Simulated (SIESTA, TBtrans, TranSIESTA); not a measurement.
# Transport through 7 atomic layers of Ge(001), Ge-terminated, between Pd(100) leads (relaxed at zero bias, lead layers held), part 3 of 4

Aim: how much does the transmission of 7 atomic layers of Ge(001), Ge-terminated, between Pd(100) leads (relaxed at zero bias, lead layers held) hang on the level of theory, and what does each level cost? The current runs along the third cell vector; the first and last atoms are layers of the leads.

SIESTA 5.4.2, TranSIESTA 5.4.2 and TBtrans 5.4.2; PBE, numerical atomic orbitals (DZP), PseudoDojo norm-conserving files converted to PSML; other levels are named step by step (the session's first sound run).

So far. Step 4 (The junction at zero bias): The cycle met its tolerances with 279 electrons missing, so this case is not a sound solution and its transmission is not used. The charge balance is the check that shows it. Step 5 (Self-consistent junction, 0 V, case periodic cell): Counted from each run's Fermi level, the end layer's on-site energies lie 0.011 eV from those of the bulk electrode, a small step on average.

In doubt: a PseudoDojo file used here is known to give poor structures and forces (steps 6, 7, 8, 11), which bears on pressures, cells, forces and phonons.

## (6) T(E) at 0 V

This step: PBE, numerical atomic orbitals (DZP), PseudoDojo norm-conserving files converted to PSML; Hamiltonian of the periodic cell between leads' self-energies (TBtrans 5.4.2).

With the Hamiltonian fixed, the transmission follows on an energy grid along the real axis; no further self-consistency is needed.

Input file TBT.fdf:

```
TS.Voltage 0 eV
TBT.HS DEV.TSHS
%block TBT.k
  14 0 0 0.0
  0 14 0 0.0
  0 0 1 0.0
%endblock TBT.k
%block TBT.Contour.line
  from -0.62 eV to 0.62 eV
  delta 0.04 eV
  method mid-rule
%endblock TBT.Contour.line
TBT.T.Bulk true
TBT.DOS.Gf true
TBT.T.Eig 0
TBT.Elecs.Eta 0.0001 eV
%include DEV.fdf
```

On the command line:

```
$ OMP_NUM_THREADS=1 mpirun -n 4 tbtrans TBT.fdf > periodic.tbt0.out
```

Output:

```text
[set-up: chosen lines alone; mixer, timer, moment and ruler lines and repeats of a warning are left out throughout]
                           *  WELCOME TO TBtrans  *
reinit: Reading from file TBT.fdf
reinit: System Label: DEV
tbt: Number of transport k-points = 100
tbt: Electronic temperature (reference)             =  300.0000 K
tbt: No applied bias
tbt:           >> Electrodes <<
tbt: >> Left
tbt:   Chemical shift                               =    0.000000 eV
tbt:   Electronic temperature                       =  300.000000 K
tbt:   Electrode self-energy imaginary Eta          =  0.1000E-03 eV
tbt: >> Right
tbt:   Chemical shift                               =    0.000000 eV
tbt:   Electronic temperature                       =  300.000000 K
tbt:   Electrode self-energy imaginary Eta          =  0.1000E-03 eV
ts:              >> TBtrans contour <<
 Left principal cell is perfect!
 Right principal cell is perfect!
Region (17): [A]-device
  [ 9 -- 25 ]
  [ 1 -- 8 ]
  [ 9 -- 14 ]
  [ 26 -- 33 ]
  [ 19 -- 25 ]
Region (4): [TRI] device region
tbt: [memory] sum of electrode and sparse: 15.102 MB
tbt: Estimated file size of DEV.TBT.nc: 7.377 MB
[...]
Currents (ensure entire Fermi function window):
Left -> Right, V [V] / I [A]:  0.00000     V /  0.00000     A
Left -> Right, V [V] / P [W]:  0.00000     V /  0.00000     W
```

Run time: 5.4 min. Hardware: 4 MPI ranks of Arm Neoverse V1, shared host; peak memory 0.24 GiB.

This step gave:

```
transmission at the Fermi level : 0.3279
open channels of the lead       : 3.163
conductance                     : 0.3244 G₀
conductance per area            : 1.62e14 S/m²
```

One spin. Transmission against energy, zero at the Fermi level:

```
energy (eV)  transmission
     -0.600         0.484
     -0.560         0.507
     -0.520         0.477
     -0.440         0.484
     -0.400         0.482
     -0.320         0.479
     -0.240         0.440
     -0.160         0.420
     -0.120         0.404
     -0.040         0.342
      0.000         0.328
      0.040         0.299
      0.120         0.297
      0.160         0.279
      0.240         0.239
      0.320         0.224
      0.400         0.237
      0.440         0.247
      0.520         0.233
      0.600         0.262
```

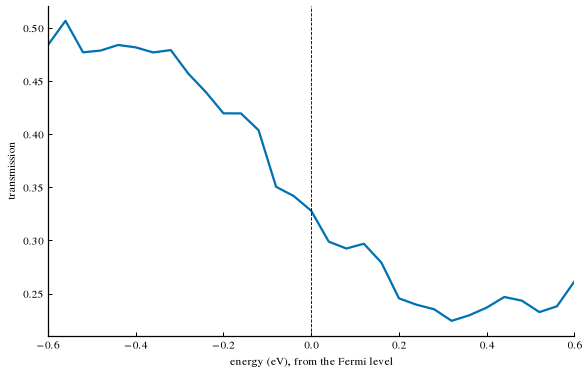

Transmission, plotted against energy.

At the mean Fermi level; k in fractions of b1, b2. Transmission by k, the first 40 of 100 rows:

```
      k1       k2    weight        t
 -0.4286        0    0.0102   0.8289
 -0.3571        0    0.0102   0.8067
 -0.2857        0    0.0102   0.4123
 -0.2143        0    0.0102   0.1416
 -0.1429        0    0.0102   0.5317
-0.07143        0    0.0102   0.6832
       0        0  0.005102   0.7499
     0.5        0  0.005102   0.9585
 -0.4286  0.07143    0.0102   0.9565
 -0.3571  0.07143    0.0102   0.7979
 -0.2857  0.07143    0.0102   0.5262
 -0.2143  0.07143    0.0102   0.6121
 -0.1429  0.07143    0.0102   0.1605
-0.07143  0.07143    0.0102     1.06
       0  0.07143    0.0102   0.6931
 0.07143  0.07143    0.0102     1.06
  0.1429  0.07143    0.0102   0.1605
  0.2143  0.07143    0.0102   0.6121
  0.2857  0.07143    0.0102   0.5262
  0.3571  0.07143    0.0102   0.7979
  0.4286  0.07143    0.0102   0.9565
     0.5  0.07143    0.0102    1.018
 -0.4286   0.1429    0.0102    0.323
 -0.3571   0.1429    0.0102  0.08198
 -0.2857   0.1429    0.0102   0.2885
 -0.2143   0.1429    0.0102   0.3358
 -0.1429   0.1429    0.0102   0.9058
-0.07143   0.1429    0.0102   0.2253
       0   0.1429    0.0102   0.5369
 0.07143   0.1429    0.0102   0.2253
  0.1429   0.1429    0.0102   0.9058
  0.2143   0.1429    0.0102   0.3358
  0.2857   0.1429    0.0102   0.2885
  0.3571   0.1429    0.0102  0.08198
  0.4286   0.1429    0.0102    0.323
     0.5   0.1429    0.0102   0.2648
 -0.4286   0.2143    0.0102  5.29e-4
 -0.3571   0.2143    0.0102  0.05395
 -0.2857   0.2143    0.0102   0.1039
 -0.2143   0.2143    0.0102   0.1458
```

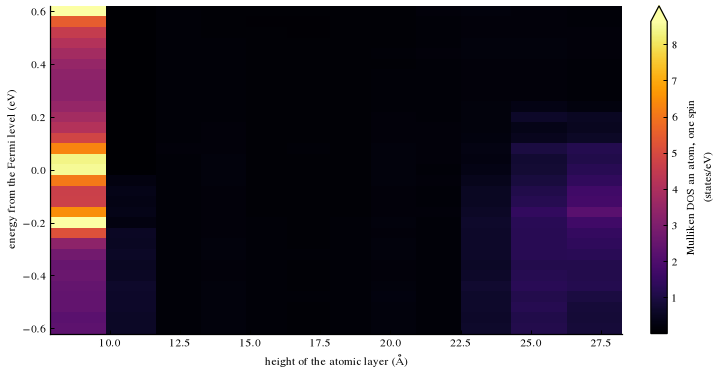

Mulliken DOS an atom, one spin over height of the atomic layer and energy from the Fermi level.

One spin. Open channels of the lead against energy, zero at the Fermi level:

```
energy (eV)  open channels of the lead
     -0.600                       4.65
     -0.520                       4.45
     -0.440                       4.55
     -0.400                       4.77
     -0.320                       4.73
     -0.240                       4.61
     -0.160                       4.95
     -0.120                       4.61
     -0.040                       3.65
      0.000                       3.16
      0.040                       2.69
      0.120                       1.98
      0.160                       1.98
      0.240                       1.47
      0.320                       1.19
      0.400                       1.23
      0.440                       1.31
      0.520                       1.31
      0.600                       1.29
```

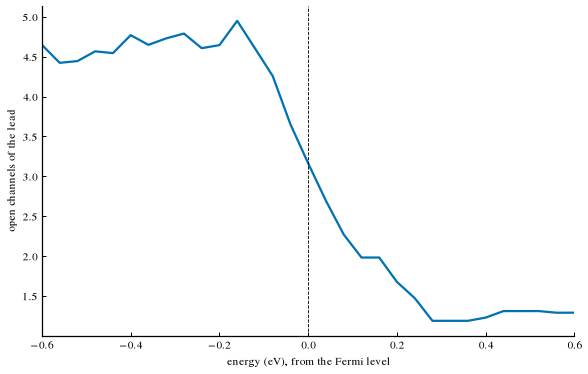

Open channels of the lead against energy.

One spin; device region. Table of density of states, device by energy, zero at the Fermi level; read off at these points:

```
energy (eV)  density of states, device (states/eV)
     -0.600                                   12.1
     -0.480                                   12.5
     -0.320                                   13.9
     -0.200                                   31.6
     -0.080                                   17.5
      0.000                                   22.4
      0.080                                   18.4
      0.200                                   11.1
      0.320                                   8.12
      0.480                                   9.97
      0.600                                   20.1
```

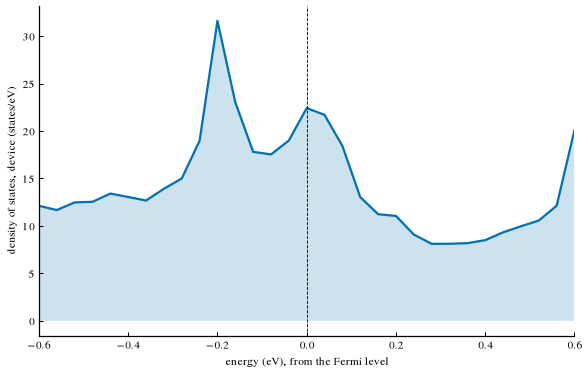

Density of states, device against energy.

The conductance is 0.324 G0. The layers next to the electrodes carry up to 21 times the density of states of their neighbours, as a mean over the energy window, which a clean join to the bulk electrodes would not give, so these densities of states aren't the junction's own. In two junctions of this kind that were run again with their own Hamiltonian in the electrode layers, the excess vanished and the conductance moved by 4 and 5 % (one of them with a smaller broadening too); single k-points can move more. By hand: With G0 = 2e²/h = 77.48 µS, G = 0.324 × 77.48 µS = 25.1 µS, a resistance of 39.8 kΩ a cell. Per area that is a resistance of 0.00618 Ω µm², or 5.55 fΩ m² once the contact resistance of the lead's 3.189 channels (thermal mean) is taken off.

## (7) Self-consistent junction, 0 V, case basis SZP, periodic cell

This step: PBE, numerical atomic orbitals (SZP), PseudoDojo norm-conserving files converted to PSML; periodic run of the junction (SIESTA 5.4.2).

Changed here: basis SZP, periodic cell. A smaller basis is cheaper as a rule and a larger one more complete; the conductance shows what that is worth. The electrode was run again at this level first.

Input file DEV.fdf:

```
SystemLabel DEV
NumberOfAtoms 33
NumberOfSpecies 2
%block ChemicalSpeciesLabel
  1 46 Pd
  2 32 Ge
%endblock ChemicalSpeciesLabel
LatticeConstant 1.0 Ang
%block LatticeVectors
  3.940000 0.000000 0.000000
  0.000000 3.940000 0.000000
  0.000000 0.000000 36.138240
%endblock LatticeVectors
AtomicCoordinatesFormat Ang
%block AtomicCoordinatesAndAtomicSpecies
  0.000000 0.000000 0.985000 1
  1.970000 1.970000 0.985000 1
  1.970000 0.000000 2.955000 1
  0.000000 1.970000 2.955000 1
  0.000000 0.000000 4.925000 1
  1.970000 1.970000 4.925000 1
  1.970000 0.000000 6.895000 1
  0.000000 1.970000 6.895000 1
  0.000000 0.000000 8.880660 1
  1.970000 1.970000 8.859904 1
  1.970000 -0.000000 10.828284 1
  -0.000000 1.970000 10.903371 1
  -0.000000 0.000000 12.443125 2
  1.970000 -0.000000 14.099846 2
  1.970000 1.970000 15.586239 2
  -0.000000 1.970000 17.084422 2
  0.000000 -0.000000 18.582523 2
  1.970000 0.000000 20.068203 2
  1.970000 1.970000 21.726655 2
  1.970000 -0.000000 23.341700 1
  -0.000000 1.970000 23.265806 1
  0.000000 -0.000000 25.312328 1
  1.970000 1.970000 25.288902 1
  1.970000 0.000000 27.265245 1
  -0.000000 1.970000 27.280284 1
  0.000000 0.000000 29.243240 1
  1.970000 1.970000 29.243240 1
  1.970000 0.000000 31.213240 1
  0.000000 1.970000 31.213240 1
  0.000000 0.000000 33.183240 1
  1.970000 1.970000 33.183240 1
  1.970000 0.000000 35.153240 1
  0.000000 1.970000 35.153240 1
%endblock AtomicCoordinatesAndAtomicSpecies
XC.Functional GGA
XC.Authors PBE
PAO.BasisSize SZP
PAO.EnergyShift 0.01 Ry
PAO.SplitNorm 0.15
Mesh.Cutoff 300 Ry
ElectronicTemperature 300 K
Spin non-polarized
MaxSCFIterations 200
SCF.MustConverge true
SCF.DM.Tolerance 0.0001
SCF.H.Tolerance 0.001 eV
SCF.Mixer.Method Pulay
SCF.Mixer.Weight 0.05
SCF.Mixer.History 10
WriteMullikenPop 1
%block kgrid.MonkhorstPack
  8 0 0 0.0
  0 8 0 0.0
  0 0 2 0.0
%endblock kgrid.MonkhorstPack
%block TS.Elecs
  Left
  Right
%endblock TS.Elecs
%block TS.Elec.Left
  HS ELEC.TSHS
  DM-init bulk
  chemical-potential Left
  semi-inf-direction -A3
  electrode-position 1
  bulk true
  Eta 0.0001 eV
  Out-of-core true
  tbt.Out-of-core false
%endblock TS.Elec.Left
%block TS.Elec.Right
  HS ELEC.TSHS
  DM-init bulk
  chemical-potential Right
  semi-inf-direction +A3
  electrode-position end -1
  bulk true
  Eta 0.0001 eV
  Out-of-core true
  tbt.Out-of-core false
%endblock TS.Elec.Right
%block TS.ChemPots
  Left
  Right
%endblock TS.ChemPots
%block TS.ChemPot.Left
  mu V/2
  contour.eq
    begin
      C-Left
      T-Left
    end
%endblock TS.ChemPot.Left
%block TS.Contour.C-Left
  part circle
  from -110.0 eV + V/2 to -10 kT + V/2
  points 40
  method g-legendre
%endblock TS.Contour.C-Left
%block TS.Contour.T-Left
  part tail
  from prev to inf
  points 10
  method g-fermi
%endblock TS.Contour.T-Left
%block TS.ChemPot.Right
  mu -V/2
  contour.eq
    begin
      C-Right
      T-Right
    end
%endblock TS.ChemPot.Right
%block TS.Contour.C-Right
  part circle
  from -110.0 eV - V/2 to -10 kT - V/2
  points 40
  method g-legendre
%endblock TS.Contour.C-Right
%block TS.Contour.T-Right
  part tail
  from prev to inf
  points 10
  method g-fermi
%endblock TS.Contour.T-Right
TS.Elecs.Neglect.Principal true
TS.Contours.Eq.Pole 2.5 eV
%block TS.Contours.nEq
  neq
%endblock TS.Contours.nEq
%block TS.Contour.nEq.neq
  part line
  from -|V|/2 - 5 kT to |V|/2 + 5 kT
  delta 0.02 eV
  method mid-rule
%endblock TS.Contour.nEq.neq
Diag.ParallelOverK true
SaveElectrostaticPotential true
DM.UseSaveDM true
SolutionMethod diagon
TS.HS.Save true
```

On the command line:

```
$ OMP_NUM_THREADS=1 mpirun -n 4 siesta DEV.fdf > szp.scf0.out
```

Output:

```text
[...]
initatomlists: Number of atoms, orbitals, and projectors:     33   436   594
siesta: k-grid: Number of k-points = 77
Attempting to read DM from file... Failed...
InitMesh: MESH = 48 x 48 x 384 = 884736
[...]
iscf     Eharris(eV)        E_KS(eV)     FreeEng(eV)     dDmax    Ef(eV) dHmax(eV)
[...]
scf:   30  -112828.186219  -112828.186225  -112828.321604  0.000062 -5.366877  0.001749
   scf:   31  -112828.186221  -112828.186223  -112828.321604  0.000015 -5.366865  0.001595
   scf:   32  -112828.186216  -112828.186219  -112828.321604  0.000031 -5.366817  0.001051
   scf:   33  -112828.186216  -112828.186218  -112828.321604  0.000013 -5.366779  0.000385
[...]
SCF Convergence by DM+H criterion
max |DM_out - DM_in|         :     0.0000132303
max |H_out - H_in|      (eV) :     0.0003845114
SCF cycle converged after 33 iterations
siesta:         Total = -112828.186218
siesta:         Fermi =      -5.366779
Job completed
```

Elapsed: 4.9 min, on 4 MPI ranks; peak memory 1.3 GiB.

Counted from each run's Fermi level, the end layer's on-site energies lie 0.018 eV from those of the bulk electrode, a small step on average. The largest force on an atom between the electrode layers is 0.32 eV/Å.

## (8) Transmission at zero bias

This step: PBE, numerical atomic orbitals (SZP), PseudoDojo norm-conserving files converted to PSML; Hamiltonian of the periodic cell between leads' self-energies (TBtrans 5.4.2).

TBT.fdf is that of step 6.

On the command line:

```
$ OMP_NUM_THREADS=1 mpirun -n 4 tbtrans TBT.fdf > szp.tbt0.out
```

Output:

```text
[set-up: chosen lines alone; mixer, timer, moment and ruler lines and repeats of a warning are left out throughout]
                           *  WELCOME TO TBtrans  *
reinit: Reading from file TBT.fdf
reinit: System Label: DEV
tbt: Number of transport k-points = 100
tbt: Electronic temperature (reference)             =  300.0000 K
tbt: No applied bias
tbt:           >> Electrodes <<
tbt: >> Left
tbt:   Chemical shift                               =    0.000000 eV
tbt:   Electronic temperature                       =  300.000000 K
[...]
tbt:   Electronic temperature                       =  300.000000 K
tbt:   Electrode self-energy imaginary Eta          =  0.1000E-03 eV
ts:              >> TBtrans contour <<
 Left principal cell is perfect!
 Right principal cell is perfect!
Region (17): [A]-device
  [ 9 -- 25 ]
  [ 1 -- 8 ]
  [ 9 -- 14 ]
  [ 26 -- 33 ]
  [ 19 -- 25 ]
Region (4): [TRI] device region
tbt: [memory] sum of electrode and sparse: 9.393 MB
tbt: Estimated file size of DEV.TBT.nc: 5.200 MB
[...]
Currents (ensure entire Fermi function window):
Left -> Right, V [V] / I [A]:  0.00000     V /  0.00000     A
Left -> Right, V [V] / P [W]:  0.00000     V /  0.00000     W
```

Elapsed: 99 s, on 4 MPI ranks; peak memory 0.21 GiB.

One spin. The transmission by energy, zero at the Fermi level:

```
energy (eV)  transmission
     -0.600         0.456
     -0.560         0.482
     -0.520         0.470
     -0.440         0.478
     -0.400         0.473
     -0.320         0.471
     -0.240         0.405
     -0.120         0.388
     -0.040         0.337
      0.000         0.300
      0.040         0.270
      0.120         0.263
      0.240         0.223
      0.320         0.226
      0.400         0.213
      0.480         0.243
      0.520         0.228
      0.600         0.224
```

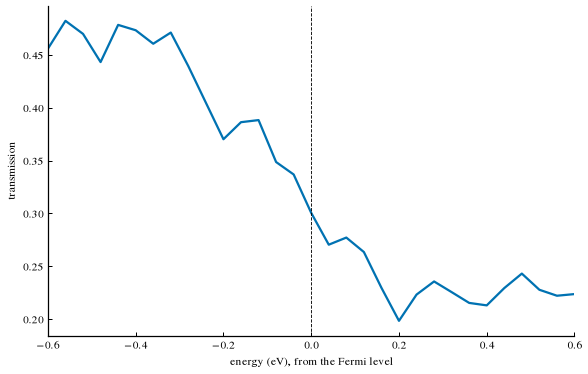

Transmission against energy.

The conductance is 0.304 G0, 6.1 % under that of the case periodic cell. Per area that is a resistance of 0.00658 Ω µm², or 5.93 fΩ m² once the contact resistance of the lead's 3.059 channels (thermal mean) is taken off.

## (9) Self-consistent junction, 0 V, case functional LDA, periodic cell

This step: LDA, numerical atomic orbitals (DZP), PseudoDojo norm-conserving files converted to PSML; periodic run of the junction (SIESTA 5.4.2).

Changed here: functional LDA, periodic cell. The functional moves the levels of the channel against the Fermi level. The electrode was run again at this level first.

Edit DEV.fdf of step 7 so:

```diff
@@ -49,5 +49,5 @@
 %endblock AtomicCoordinatesAndAtomicSpecies
-XC.Functional GGA
-XC.Authors PBE
-PAO.BasisSize SZP
+XC.Functional LDA
+XC.Authors PW92
+PAO.BasisSize DZP
 PAO.EnergyShift 0.01 Ry
```

On the command line:

```
$ OMP_NUM_THREADS=1 mpirun -n 4 siesta DEV.fdf > lda.scf0.out
```

Output:

```text
[...]
initatomlists: Number of atoms, orbitals, and projectors:     33   620   594
siesta: k-grid: Number of k-points = 77
Attempting to read DM from file... Failed...
InitMesh: MESH = 48 x 48 x 384 = 884736
[...]
iscf     Eharris(eV)        E_KS(eV)     FreeEng(eV)     dDmax    Ef(eV) dHmax(eV)
[...]
scf:   28  -112447.427812  -112447.427868  -112447.560435  0.000212 -5.266928  0.001441
   scf:   29  -112447.427861  -112447.427864  -112447.560435  0.000013 -5.266902  0.001275
   scf:   30  -112447.427858  -112447.427861  -112447.560436  0.000011 -5.266882  0.001133
   scf:   31  -112447.427839  -112447.427850  -112447.560436  0.000046 -5.266800  0.000564
[...]
SCF Convergence by DM+H criterion
max |DM_out - DM_in|         :     0.0000462078
max |H_out - H_in|      (eV) :     0.0005640875
SCF cycle converged after 31 iterations
siesta:         Total = -112447.427850
siesta:         Fermi =      -5.266800
Job completed
```

Elapsed: 10 min, on 4 MPI ranks; peak memory 1.5 GiB.

Counted from each run's Fermi level, the end layer's on-site energies lie 0.011 eV from those of the bulk electrode, a small step on average. The largest force on an atom between the electrode layers is 0.40 eV/Å.

## (10) Transmission at zero bias

This step: LDA, numerical atomic orbitals (DZP), PseudoDojo norm-conserving files converted to PSML; Hamiltonian of the periodic cell between leads' self-energies (TBtrans 5.4.2).

TBT.fdf is that of step 8.

On the command line:

```
$ OMP_NUM_THREADS=1 mpirun -n 4 tbtrans TBT.fdf > lda.tbt0.out
```

Output:

```text
[set-up: chosen lines alone; mixer, timer, moment and ruler lines and repeats of a warning are left out throughout]
                           *  WELCOME TO TBtrans  *
reinit: Reading from file TBT.fdf
reinit: System Label: DEV
tbt: Number of transport k-points = 100
tbt: Electronic temperature (reference)             =  300.0000 K
tbt: No applied bias
tbt:           >> Electrodes <<
tbt: >> Left
tbt:   Chemical shift                               =    0.000000 eV
tbt:   Electronic temperature                       =  300.000000 K
[...]
tbt:   Electronic temperature                       =  300.000000 K
tbt:   Electrode self-energy imaginary Eta          =  0.1000E-03 eV
ts:              >> TBtrans contour <<
 Left principal cell is perfect!
 Right principal cell is perfect!
Region (17): [A]-device
  [ 9 -- 25 ]
  [ 1 -- 8 ]
  [ 9 -- 14 ]
  [ 26 -- 33 ]
  [ 19 -- 25 ]
Region (4): [TRI] device region
tbt: [memory] sum of electrode and sparse: 14.658 MB
tbt: Estimated file size of DEV.TBT.nc: 7.377 MB
[...]
Currents (ensure entire Fermi function window):
Left -> Right, V [V] / I [A]:  0.00000     V /  0.00000     A
Left -> Right, V [V] / P [W]:  0.00000     V /  0.00000     W
```

Elapsed: 4.9 min, on 4 MPI ranks; peak memory 0.24 GiB.

One spin. Table of transmission by energy, zero at the Fermi level:

```
energy (eV)  transmission
     -0.600         0.487
     -0.560         0.532
     -0.480         0.483
     -0.320         0.501
     -0.200         0.434
     -0.080         0.365
      0.000         0.345
      0.080         0.322
      0.200         0.265
      0.320         0.237
      0.480         0.261
      0.600         0.285
```

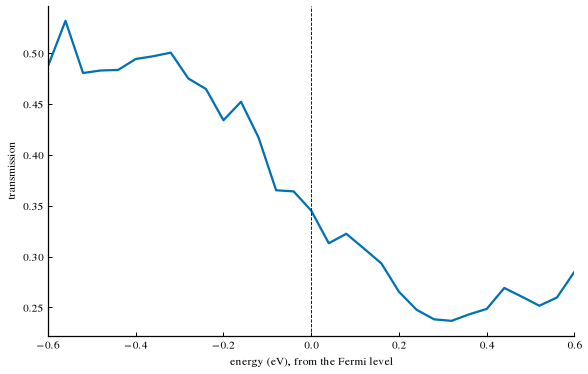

Transmission against energy.

The conductance is 0.343 G0, 5.7 % over that of the case periodic cell. The layers next to the electrodes carry up to 203 times the density of states of their neighbours, as a mean over the energy window, which a clean join to the bulk electrodes would not give, so these densities of states aren't the junction's own. In two junctions of this kind that were run again with their own Hamiltonian in the electrode layers, the excess vanished and the conductance moved by 4 and 5 % (one of them with a smaller broadening too); single k-points can move more. Per area that is a resistance of 0.00585 Ω µm², or 5.24 fΩ m² once the contact resistance of the lead's 3.318 channels (thermal mean) is taken off.

## (11) Self-consistent junction, 0 V

This step: PBE, numerical atomic orbitals (DZP), PseudoDojo norm-conserving files converted to PSML; periodic run of the junction (SIESTA 5.4.2).

 The transverse mesh named in this case acts in the transmission step alone.

Edit DEV.fdf of step 9 so:

```diff
@@ -49,4 +49,4 @@
 %endblock AtomicCoordinatesAndAtomicSpecies
-XC.Functional LDA
-XC.Authors PW92
+XC.Functional GGA
+XC.Authors PBE
 PAO.BasisSize DZP
```

On the command line:

```
$ OMP_NUM_THREADS=1 mpirun -n 4 siesta DEV.fdf > dense.scf0.out
```

Output:

```text
[...]
initatomlists: Number of atoms, orbitals, and projectors:     33   620   594
siesta: k-grid: Number of k-points = 77
Attempting to read DM from file... Failed...
InitMesh: MESH = 48 x 48 x 384 = 884736
[...]
iscf     Eharris(eV)        E_KS(eV)     FreeEng(eV)     dDmax    Ef(eV) dHmax(eV)
[...]
scf:   28  -112838.431128  -112838.431138  -112838.559887  0.000038 -5.060373  0.002876
   scf:   29  -112838.431121  -112838.431130  -112838.559887  0.000030 -5.060339  0.001574
   scf:   30  -112838.431122  -112838.431126  -112838.559888  0.000035 -5.060323  0.001323
   scf:   31  -112838.431116  -112838.431121  -112838.559888  0.000044 -5.060317  0.000899
[...]
SCF Convergence by DM+H criterion
max |DM_out - DM_in|         :     0.0000436324
max |H_out - H_in|      (eV) :     0.0008993547
SCF cycle converged after 31 iterations
siesta:         Total = -112838.431121
siesta:         Fermi =      -5.060317
Job completed
```

Wall time 11 min (4 MPI ranks); peak memory 1.6 GiB.

Counted from each run's Fermi level, the end layer's on-site energies lie 0.011 eV from those of the bulk electrode, a small step on average.

(Part 3 of 4 ends here.)

[Logs are printed without paths, hosts, clocks, repeated set-up lines and the standing remarks that a program may print on its own settings, such as how far it seeks lower states.]

[Hosts, paths, dates, database ids (printed as entryN), source tags and the programs' standing remarks are cut or masked in the printed files.]

[The hand estimate by Mott's formula is printed only where it lies within 25 % of the full integral.]
